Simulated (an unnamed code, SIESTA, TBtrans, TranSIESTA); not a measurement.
# Green-function transport: BN in line between two Sn chains (relaxed at zero bias, lead layers held)

Aim: how much does the transmission of BN in line between two Sn chains (relaxed at zero bias, lead layers held) hang on the level of theory? The current runs along the third cell vector; the first and last atoms are layers of the leads.

Calculated with SIESTA 5.4.2, the unnamed code, TranSIESTA 5.4.2 and TBtrans 5.4.2; PBE, numerical atomic orbitals (DZP), PseudoDojo norm-conserving files converted to PSML; other levels are named step by step, in the first sound run; inputs show where later runs differ.

### 1. Set-up

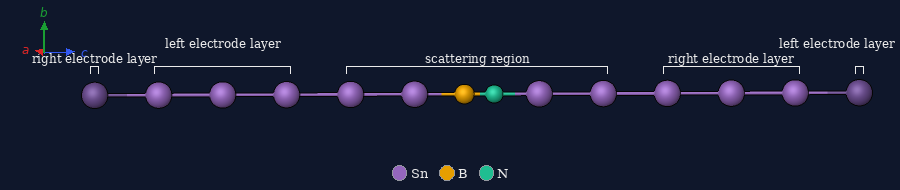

Start, viewed from the side, with the c axis across the page; tin purple, boron orange, nitrogen teal. Some periodic images of atoms are drawn too.

The cell holds 12 atoms: 10 Sn, 1 B and 1 N. Its edges and angles: a = 9.000 Å, b = 9.000 Å, c = 30.111 Å, α = 90.0°, β = 90.0°, γ = 90.0°. Regions: left electrode layer, 3 atoms (3 Sn); scattering region, 6 atoms (4 Sn, 1 B and 1 N); right electrode layer, 3 atoms (3 Sn). Vacuum lies along a and b. The structure's axis is c.

### 2. Relaxing the channel

Contact distances set the coupling to the leads, so they are relaxed before any transport step; the lead layers are held so that they stay copies of the electrode cell.

RELAX.fdf

```
SystemLabel RELAX
NumberOfAtoms 12
NumberOfSpecies 3
%block ChemicalSpeciesLabel
  1 50 Sn
  2 5 B
  3 7 N
%endblock ChemicalSpeciesLabel
LatticeConstant 1.0 Ang
%block LatticeVectors
  9.000000 0.000000 0.000000
  0.000000 9.000000 0.000000
  0.000000 0.000000 30.110600
%endblock LatticeVectors
AtomicCoordinatesFormat Ang
%block AtomicCoordinatesAndAtomicSpecies
  4.500000 4.500000 1.375000 1
  4.500000 4.500000 4.125000 1
  4.500000 4.500000 6.875000 1
  4.500000 4.500000 9.625000 1
  4.500000 4.500000 12.375000 1
  4.500000 4.500000 14.517800 2
  4.500000 4.500000 15.797800 3
  4.500000 4.500000 17.735600 1
  4.500000 4.500000 20.485600 1
  4.500000 4.500000 23.235600 1
  4.500000 4.500000 25.985600 1
  4.500000 4.500000 28.735600 1
%endblock AtomicCoordinatesAndAtomicSpecies
XC.Functional GGA
XC.Authors PBE
PAO.BasisSize DZP
PAO.EnergyShift 0.01 Ry
PAO.SplitNorm 0.15
Mesh.Cutoff 300 Ry
ElectronicTemperature 800 K
Spin non-polarized
MaxSCFIterations 100
SCF.MustConverge false
SCF.DM.Tolerance 0.0002
SCF.H.Tolerance 0.002 eV
SCF.Mixer.Method Pulay
SCF.Mixer.Weight 0.1
SCF.Mixer.History 10
WriteMullikenPop 1
%block kgrid.MonkhorstPack
  1 0 0 0.0
  0 1 0 0.0
  0 0 3 0.0
%endblock kgrid.MonkhorstPack
MD.TypeOfRun Broyden
MD.Steps 40
MD.MaxForceTol 0.05 eV/Ang
MD.MaxDispl 0.15 Ang
Geometry.Must.Converge false
WriteForces true
WriteMDXmol true
%block Geometry.Constraints
  atom [1 -- 3]
  atom [10 -- 12]
%endblock Geometry.Constraints
```

Started as:

```bash
OMP_NUM_THREADS=1 mpirun -n 4 siesta RELAX.fdf > relax.out
```

Numbers of over 12 decimals in the logs are rounded to 6 here.

The log of the run:

```text
[set-up: chosen lines alone; mixer, timer, moment and ruler lines and repeats of a warning are left out throughout]
                           *  WELCOME TO SIESTA  *
reinit: Reading from file RELAX.fdf
reinit: System Label: RELAX
Semicore shell(s) with 10 electrons included in the valence for Sn
%block PAO.Basis                 # Define Basis set
# WARNING: This information might be incomplete!
Sn                    4                    # Species label, number of l-shells
 n=5   0   2                         # n, l, Nzeta
   5.669      4.110
   1.000      1.000
 n=5   1   2                         # n, l, Nzeta
   7.445      5.490
   1.000      1.000
 n=4   2   1                         # n, l, Nzeta
   3.320
   1.000
 n=5   2   1                         # n, l, Nzeta
   7.445
   1.000
B                     2                    # Species label, number of l-shells
 n=2   0   2                         # n, l, Nzeta
   5.254      3.670
   1.000      1.000
 n=2   1   2 P   1                   # n, l, Nzeta, Polarization, NzetaPol
   6.393      4.475
   1.000      1.000
N                     2                    # Species label, number of l-shells
 n=2   0   2                         # n, l, Nzeta
   3.944      2.617
   1.000      1.000
 n=2   1   2 P   1                   # n, l, Nzeta, Polarization, NzetaPol
   4.781      3.167
   1.000      1.000
%endblock PAO.Basis
siesta: System type = chain
initatomlists: Number of atoms, orbitals, and projectors:     12   206   196
redata: Spin configuration                          = none
redata: Mesh Cutoff                                 =   300.0000 Ry
redata: Max. number of SCF Iter                     =      100
Total number of electrons:   148.000000
siesta: k-grid: Number of k-points = 2
  [ 1 -- 3 ]
  [ 10 -- 12 ]
                        Begin Broyden opt. move =      0
Attempting to read DM from file... Failed...
InitMesh: MESH = 96 x 96 x 320 = 2949120
InitMesh: Mesh cutoff (required, used) =   300.000   312.150 Ry
[...]
iscf     Eharris(eV)        E_KS(eV)     FreeEng(eV)     dDmax    Ef(eV) dHmax(eV)
   scf:    1   -21758.802620   -21767.780927   -21767.994015  1.367931 -3.626923 18.583387
   scf:    2   -21742.865075   -21766.679496   -21766.909558  0.420112 -3.680735 15.082696
   scf:    3   -21765.158461   -21774.574086   -21774.797935  0.304200 -3.716463  9.162851
   scf:    4   -21778.569116   -21777.224984   -21777.454175  0.052343 -3.802637  3.262423
   scf:    5   -21777.638300   -21777.636601   -21777.873223  0.051003 -3.877229  2.424532
   scf:    6   -21777.813286   -21777.799346   -21778.038712  0.018382 -3.906922  1.367758
   scf:    7   -21777.926553   -21777.884735   -21778.133138  0.034006 -3.995442  0.908848
   scf:    8   -21777.933013   -21777.920828   -21778.174539  0.019665 -4.069322  0.367136
   scf:    9   -21777.931207   -21777.926945   -21778.180712  0.005685 -4.077378  0.181402
   scf:   10   -21777.931691   -21777.929960   -21778.183576  0.004575 -4.079766  0.073630
   scf:   11   -21777.931096   -21777.930840   -21778.184131  0.001710 -4.075406  0.060205
   scf:   12   -21777.931822   -21777.931513   -21778.184469  0.001597 -4.070327  0.039906
[... 203 or more further cycles, with the geometry moves between them ...]
   scf:    4   -21778.061397   -21778.061624   -21778.307016  0.001428 -4.087584  0.027462
   scf:    5   -21778.061609   -21778.061635   -21778.307070  0.000607 -4.087541  0.013334
   scf:    6   -21778.061413   -21778.061536   -21778.307086  0.000547 -4.087479  0.006646
   scf:    7   -21778.061604   -21778.061572   -21778.307088  0.000149 -4.087491  0.004076
   scf:    8   -21778.061538   -21778.061556   -21778.307089  0.000149 -4.087478  0.001951
SCF Convergence by DM+H criterion
max |DM_out - DM_in|         :     0.0001488904
max |H_out - H_in|      (eV) :     0.0019510165
SCF cycle converged after 8 iterations
[...]
siesta: E_KS(eV) =           -21778.0616
[...]
Max    0.108282    constrained
[...]
Begin Broyden opt. move =     18
[...]
InitMesh: MESH = 96 x 96 x 320 = 2949120
InitMesh: Mesh cutoff (required, used) =   300.000   312.150 Ry
[...]
iscf     Eharris(eV)        E_KS(eV)     FreeEng(eV)     dDmax    Ef(eV) dHmax(eV)
   scf:    1   -21778.030372   -21778.053436   -21778.298731  0.004918 -4.087019  0.298355
   scf:    2   -21760.199442   -21772.175585   -21772.426716  0.123190 -4.083805  7.824219
   scf:    3   -21778.261387   -21778.061800   -21778.307141  0.118611 -4.087201  0.022213
   scf:    4   -21778.061854   -21778.061843   -21778.307176  0.000318 -4.087294  0.011367
   scf:    5   -21778.061839   -21778.061843   -21778.307180  0.000128 -4.087340  0.006171
   scf:    6   -21778.061845   -21778.061845   -21778.307181  0.000099 -4.087383  0.004037
   scf:    7   -21778.061835   -21778.061840   -21778.307182  0.000044 -4.087457  0.001929
SCF Convergence by DM+H criterion
max |DM_out - DM_in|         :     0.0000439930
max |H_out - H_in|      (eV) :     0.0019290157
SCF cycle converged after 7 iterations
[...]
siesta: E_KS(eV) =           -21778.0618
[...]
Max    0.011017    constrained
[...]
outcoor: Relaxed atomic coordinates (Ang):
[...]
siesta: Final energy (eV):
siesta:  Band Struct. =   -2922.784901
siesta:       Kinetic =   13026.988411
siesta:       Hartree =   14303.972294
siesta:         Edftu =       0.000000
siesta:       Eso     =       0.000000
siesta:    Ext. field =       0.000000
siesta:         Exch. =   -5756.331674
siesta:         Corr. =    -343.311912
siesta:     Bulk bias =       0.000000
siesta:   Exch.-corr. =   -6099.643586
siesta:  Ion-electron =  -41025.862905
siesta:       Ion-ion =   -1983.516054
siesta:       Ekinion =       0.000000
siesta: D3 dispersion =       0.000000
siesta:         Total =  -21778.061840
siesta:         Fermi =      -4.087457
siesta: Atomic forces (eV/Ang):
siesta:      1   -0.000000    0.000000    0.145074
siesta:      2    0.000000   -0.000000   -0.177540
siesta:      3   -0.000000   -0.000000   -0.170491
siesta:      4    0.000000    0.000000    0.000071
siesta:      5   -0.000000    0.000000    0.001396
siesta:      6    0.000000   -0.000000   -0.011017
siesta:      7    0.000000   -0.000000    0.010980
siesta:      8   -0.000001    0.000000   -0.001189
siesta:      9    0.000001   -0.000000    0.000202
siesta:     10   -0.000000    0.000000    0.239204
siesta:     11    0.000000   -0.000000    0.170287
siesta:     12   -0.000000    0.000000   -0.212719
siesta: ----------------------------------------
siesta:    Tot   -0.000000    0.000000   -0.005742
[...]
WARNING: BASIS_ENTHALPY and BASIS_HARRIS_ENTHALPY files are deprecated. They will be removed in future releases.
[...]
Mulliken Atomic Populations:
Atom #   charge [q] valence [e]  Species
     1     0.007510   13.992490  Sn
     2    -0.011788   14.011788  Sn
     3     0.014157   13.985843  Sn
     4    -0.019824   14.019824  Sn
     5     0.125492   13.874508  Sn
     6    -0.460228    3.460228  B
     7     0.088364    4.911636  N
     8     0.350860   13.649140  Sn
     9    -0.086617   14.086617  Sn
    10     0.001279   13.998721  Sn
    11    -0.004020   14.004020  Sn
    12    -0.005186   14.005186  Sn
--------------------
 Total    -0.000000
[...]
Job completed
Job completed
```

Step by step:

| step | energy less that of the first step (eV) |
| --- | --- |
| 1 | 0.0000 |
| 2 | -0.0647 |
| 3 | -0.0803 |
| 4 | -0.1065 |
| 5 | -0.1192 |
| 6 | -0.1221 |
| 7 | -0.1048 |
| 8 | -0.1067 |
| 9 | -0.1205 |
| 10 | -0.0981 |
| 11 | -0.1191 |
| 12 | -0.1282 |
| 13 | -0.1261 |
| 14 | -0.1278 |
| 15 | -0.1243 |
| 16 | -0.1100 |
| 17 | -0.1296 |
| 18 | -0.1297 |

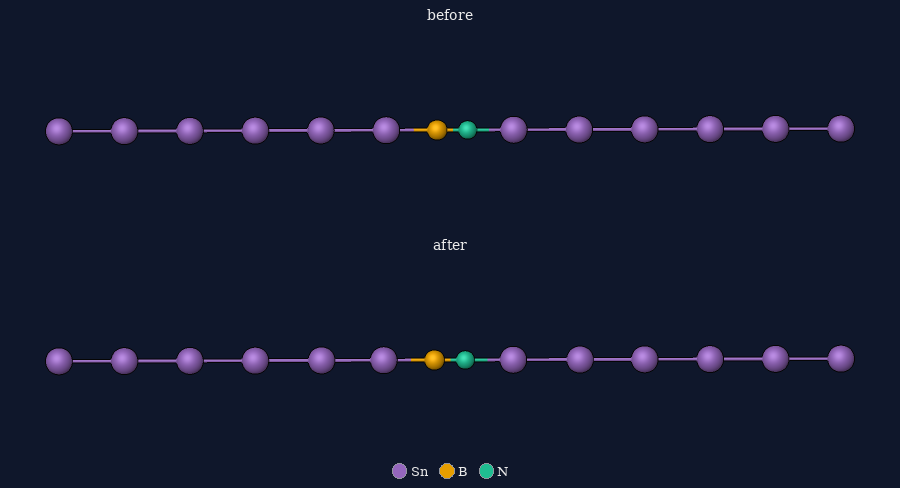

Before and after, at one scale.

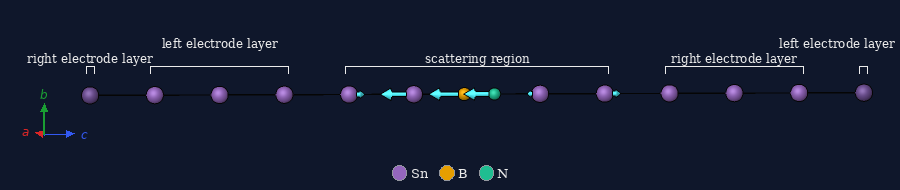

Displacements in the relaxation, exaggerated; the longest in the cell stands for 0.12 Å. Some periodic images of atoms are drawn too.

The atoms that moved most (Å):

| atom | dx | dy | dz | length |
| --- | --- | --- | --- | --- |
| B6 | 0.000 | 0.000 | -0.115 | 0.115 |
| Sn5 | 0.000 | 0.000 | -0.102 | 0.102 |
| N7 | 0.000 | 0.000 | -0.099 | 0.099 |
| Sn9 | 0.000 | 0.000 | 0.035 | 0.035 |
| Sn4 | 0.000 | 0.000 | 0.034 | 0.034 |
| Sn8 | 0.000 | 0.000 | -0.023 | 0.023 |

Numbers from this step:

```
free energy                            : -21778.3072 eV
Fermi energy                           : -4.087 eV
orbitals                               : 206
largest force component on a free atom : 0.01102 eV/Å
geometry steps                         : 19
```

The path lists 18 of the run's 19 geometries; the energy of the last one is missing from the table. From the first geometry to the last the energy changes by -0.130 eV.

### 3. The same cell by plane waves

This step: PBE, plane waves with PAW; transmission by layers (unnamed code).

Plane waves have no basis tied to the atoms, so this run checks the orbital bases from outside. It uses PAW potentials and a periodic cell whose end atoms stand for the leads. Level: PBE, plane waves with PAW; transmission by layers.

input.yaml

```yaml
crystal:
  lattice:
    - [9.0, 0.0, 0.0]
    - [0.0, 9.0, 0.0]
    - [0.0, 0.0, 30.1106]
  atoms:
    - { symbol: Sn, position: [0.5000000001, 0.5000000001, 0.0456649818] }
    - { symbol: Sn, position: [0.5000000001, 0.5000000001, 0.1369949453] }
    - { symbol: Sn, position: [0.5000000001, 0.5000000001, 0.2283249089] }
    - { symbol: Sn, position: [0.5000000085, 0.500000004, 0.3207723252] }
    - { symbol: Sn, position: [0.5000000003, 0.5000000013, 0.4076079931] }
    - { symbol: B, position: [0.5000000025, 0.4999999972, 0.4783166745] }
    - { symbol: "N", position: [0.5000000074, 0.4999999983, 0.5213806777] }
    - { symbol: Sn, position: [0.4999999732, 0.5000000065, 0.5882586113] }
    - { symbol: Sn, position: [0.5000000036, 0.4999999935, 0.6814953264] }
    - { symbol: Sn, position: [0.5000000001, 0.5000000001, 0.7716750913] }
    - { symbol: Sn, position: [0.5000000001, 0.5000000001, 0.8630050549] }
    - { symbol: Sn, position: [0.5000000001, 0.5000000001, 0.9543350184] }
kpoints:
  mp_grid: { grid: [1, 1, 3] }
hamiltonian:
  xc: pbe
scf:
  occupations: { method: fermi_dirac, width: 0.05 }
output:
  transmission:
    leads: [[0, 1]]
    e_range: [-2.0, 2.0]
    de: 0.05
    kmesh: [1, 1]
    reduced_basis: true
  write_potential: true
  write_density: true
  volumetric_format: npy
```

Started as:

```bash
dft run input.yaml --threads 4 --pin off --max-ram 7168MiB --backend cpu --events-out ev --progress --plain --runs-dir out
```

The log of the run:

```text
Engine: dft, aarch64-unknown-linux-gnu
Pseudopotentials: kind: paw
Pseudopotential: Sn, paw, valence charge 14, recommended cutoff 420 eV (normal), Sn.paw
Pseudopotential: B, paw, valence charge 3, recommended cutoff 420 eV (normal), B.paw
Pseudopotential: N, paw, valence charge 5, recommended cutoff 420 eV (normal), N.paw
Functional definition: PBE
  parameter kappa = 0.804
  parameter beta = 0.066725
  exchange = pbe_x(kappa = kappa, mu = beta*pi^2/3)
  correlation = pbe_c(beta = beta)
Crystal: 12 atoms, lattice volume = 2438.959 Å³
Basis set: ecut = 420 eV, 47705 PW (Γ)
Bands: 89, of which v1, the nominal top of the filled ones, is band 74 counted from 1 (73 counted from 0)
Symmetry: 8 space group operations
Space group: P4mm (ITA 99), of the structure as read, at distance tolerance 1.3e-4 Å
k-points: 2 of 3 (time reversal used)
Non-local potential: Sn, projectors of the file, l = 0: 2, l = 1: 2, l = 2: 2, l = 3: 2
Non-local potential: B, projectors of the file, l = 0: 2, l = 1: 2, l = 2: 1
Non-local potential: N, projectors of the file, l = 0: 2, l = 1: 2, l = 2: 1
PAW form: soft (Blöchl's): semilocal exchange-correlation on the pseudo side does not see the compensation charge
PAW one-centre angular grid: Sn, 590 points (default); XC on 64 Gauss nodes
PAW one-centre angular grid: B, 110 points (default); XC on 64 Gauss nodes
PAW one-centre angular grid: N, 110 points (default); XC on 64 Gauss nodes
Initial density: superposition of atomic densities (neutral atoms: chi_scale 0, normalization atom), corrected by the library's trained network
Initial wavefunctions: pseudopotential atomic-orbital guess
Functional: x = pbe(κ = 0.804, μ = 0.219515), c = pbe(β = 0.066725)
SCF iter   1: F=—  HF=-60766.813587 eV  |F-HF|=—  |Δ(HF+E_count)|=         —  Δρ=2.66e-3  dr2=8.84e-1  ethr=1.77e-3  ⟨swp⟩=6.5  Hψ=722  notcnv=0
preconditioner: auto → LDOS  [metal: Δε(μ)=0.172 eV  Ē_g=5.339 eV  σ=0.050 eV  W_gap=0.50  n_scr=220 (ndim 8)  ℏωp=5.1 eV  f_vac=0.724  D(μ)=11.68/eV (n_scr^D=28)  β→1.0]
SCF iter   2: F=—  HF=-60766.719303 eV  |F-HF|=—  |Δ(HF+E_count)|=   9.43e-2  Δρ=1.32e-3  dr2=1.28e-1  ethr=5.97e-4  ⟨swp⟩=3.0  Hψ=270  notcnv=0  defer=8
SCF iter   3: F=—  HF=-60766.712209 eV  |F-HF|=—  |Δ(HF+E_count)|=   7.09e-3  Δρ=6.71e-4  dr2=3.42e-2  ethr=8.63e-5  ⟨swp⟩=3.0  Hψ=350  notcnv=0  defer=8
SCF iter   4: F=—  HF=-60766.707674 eV  |F-HF|=—  |Δ(HF+E_count)|=   4.53e-3  Δρ=1.89e-4  dr2=3.95e-3  ethr=2.31e-5  ⟨swp⟩=2.0  Hψ=312  notcnv=0  defer=8
SCF iter   5: F=—  HF=-60766.707528 eV  |F-HF|=—  |Δ(HF+E_count)|=   1.46e-4  Δρ=8.40e-5  dr2=8.16e-4  ethr=2.67e-6  ⟨swp⟩=2.5  Hψ=315  notcnv=0  defer=8
SCF iter   6: F=—  HF=-60766.707465 eV  |F-HF|=—  |Δ(HF+E_count)|=   6.30e-5  Δρ=3.18e-5  dr2=1.34e-4  ethr=5.51e-7  ⟨swp⟩=3.0  Hψ=313  notcnv=0  defer=8
SCF iter   7: F=—  HF=-60766.707454 eV  |F-HF|=—  |Δ(HF+E_count)|=   1.15e-5  Δρ=1.17e-5  dr2=1.33e-5  ethr=9.06e-8  ⟨swp⟩=2.5  Hψ=263  notcnv=0  defer=8
SCF iter   8: F=—  HF=-60766.707681 eV  |F-HF|=—  |Δ(HF+E_count)|=   2.27e-4  Δρ=5.34e-6  dr2=2.13e-6  ethr=9.01e-9  ⟨swp⟩=2.5  Hψ=342  notcnv=0  defer=8
SCF iter   9: F=—  HF=-60766.707681 eV  |F-HF|=—  |Δ(HF+E_count)|=   5.90e-7  Δρ=2.03e-6  dr2=4.07e-7  ethr=1.44e-9  ⟨swp⟩=3.0  Hψ=328  notcnv=0  defer=8
SCF iter  10: F=-60766.707681 eV  HF=-60766.707681 eV  |F-HF|=3.34e-8  |Δ(HF+E_count)|=   4.18e-9  Δρ=8.34e-7  dr2=5.31e-8  ethr=6.76e-11  ⟨swp⟩=13.0  Hψ=642  notcnv=0
SCF 1 converged in 10 iterations: F = -60766.707681 eV  dr2 = 5.31e-8
  greatest PAW one-centre occupation: 0.992 electrons in one spin orbital (limit 2), on the Sn atom at site 7 (counted from 0), in its partial waves of l = 2
transmission: 38 of 228 steps passed
transmission: 76 of 228 steps passed
[...]
transmission: 228 of 228 steps passed
WARN: The output density's exchange-correlation potential varies sharply where the density is thin. Do not read a vacuum level from v_tot or v_xc, or from such a field of the output density. On a cell that repeats whose density bears no net charge and no dipole along the vacuum's axis use v_es (v_loc + v_h of the components); under efield.dipole_correction with no amplitude use v_es + v_field, which holds any externa [...]
SCF converged after 10 iterations
Free energy (F): -60766.707681 eV
Harris-Foulkes:  -60766.707681 eV  (|F-HF|=3.34e-8)
Internal energy: -60766.578743 eV  (E = F + TS)
E sigma→0 (E₀):  -60766.643212 eV
Entropy (-TS):   -0.128938 eV (-10.745 meV/atom)
Fermi energy:    -2.720809 eV
--- Per-component energies (eV) ---
  E_band       = -2743.628624
  E_kinetic    = 2024.412811
  E_local      = -29763.426802  (includes V_loc(G=0)·N_el)
  E_nonlocal   = -265.994388
  E_hartree    = 14933.257276
  E_xc         = -3900.347015
  E_vxc        = -1048.808672  (∫ρ·V_xc dr)
  E_paw        = -41557.291046  (= ΣΔE_a)
  E_vpaw       = -3556.323304  (= ΣTr[D̂ρ^β])
  E_aug_tail   = 0.000089  (compensation charges beyond the density's cutoff)
  E_ewald      = -2237.189668
  E_smearing   = -0.128938  (= −TS)
  E_closure    = 0.000000  (closes the sum)
  Σ components = -60766.707681   (vs F -60766.707681, Δ=0.00e0)
--- Band table (eV) ---
  k-point 0: bands = [... 70 lower, -3.0795, -3.0795, -2.9074, -2.9074, -2.7828, -2.3181, -2.3181, -2.0602, ... 11 higher]
  k-point 1: bands = [... 70 lower, -3.1705, -3.1705, -2.7776, -2.7776, -2.6135, -2.4845, -2.4845, -1.8757, ... 11 higher]
--- Transmission ---
  basis      : 717 plane waves across, 38 finite elements along
  points     : 1, standing for a mesh of 1 x 1
  energies   : 81 from -2.000000 to 2.000000 eV about the Fermi level, 0.050000 eV apart; the leads are filled to 0.000000 eV, and channels, transmission and decay are at 0.000000 eV
  crystal 0  : Sn1, at the sites [0, 1], period 2.7500 Å, over 16.50 Å; its Hamiltonian steps by up to 68.8 meV: too much for a lead, lay more layers or, if its atoms are ordered, name the step of that order
    offset         : up to 0.0000 Å between an atom of the period and one for which it stands
    channels       : 3.000000e0 a spin
    conductance    : none, the energies end too early or step too widely for 300 K: set another output.transmission.e_range or a lower de, or, where they end at an eighth of basis.ecutwfc, a higher one
  junction   : crystal 0 to crystal 0, 0.70 to 28.06 Å
    transmission   : 1.235661e0 a spin
    error estimate : 3.585048e-5 a spin from the reduction of the transverse basis, at the most 1.730510e-4 at -0.700000 eV
    conductance    : none, the energies end too early or step too widely for 300 K: set another output.transmission.e_range or a lower de, or, where they end at an eighth of basis.ecutwfc, a higher one
```

Run time: 94 s. Hardware: 4 threads; peak memory 2.3 GiB.

This step gave:

```
free energy                     : -60766.7077 eV
transmission at the Fermi level : 1.236
```

One spin. The transmission by energy, zero at the Fermi level:

| energy (eV) | transmission |
| --- | --- |
| -2.0000 | 0.0700 |
| -1.7500 | 0.0707 |
| -1.5000 | 0.0708 |
| -1.2500 | 0.0708 |
| -1.0000 | 0.0708 |
| -0.7500 | 0.405 |
| -0.5000 | 0.760 |
| -0.2500 | 0.989 |
| 0.0000 | 1.24 |
| 0.0500 | 1.25 |
| 0.2500 | 1.17 |
| 0.5000 | 1.02 |
| 0.7500 | 0.962 |
| 1.0000 | 0.997 |
| 1.2500 | 1.07 |
| 1.5000 | 1.13 |
| 1.6500 | 1.14 |
| 1.7500 | 1.14 |
| 2.0000 | 1.10 |

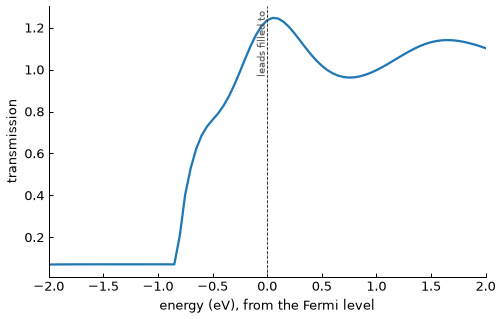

Transmission, plotted against energy.

One spin. Open channels of the lead against energy, zero at the Fermi level:

| energy (eV) | open channels of the lead |
| --- | --- |
| -2.000 | 1 |
| -1.500 | 1 |
| -1.000 | 1 |
| -0.500 | 3 |
| 0.000 | 3 |
| 0.500 | 3 |
| 1.000 | 3 |
| 1.500 | 3 |
| 2.000 | 3 |

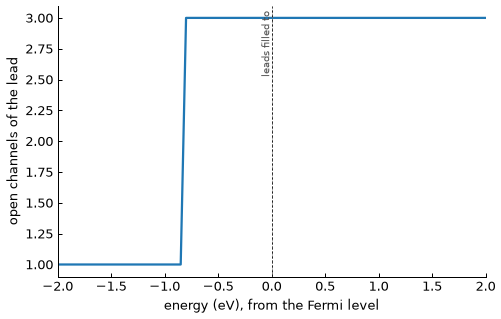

Open channels of the lead, plotted against energy.

The transmission at the Fermi level is 1.24.

The transmission at the Fermi level comes to 1.24.

(Part 1 of 4 ends here.)

[Logs are printed without paths, hosts, clocks, repeated set-up lines and the standing remarks that a program may print on its own settings, such as how far it seeks lower states.]

[Hosts, paths, dates, database ids (printed as entryN), source tags and the programs' standing remarks are cut or masked in the printed files.]

[The hand estimate by Mott's formula is printed only where it lies within 25 % of the full integral.]
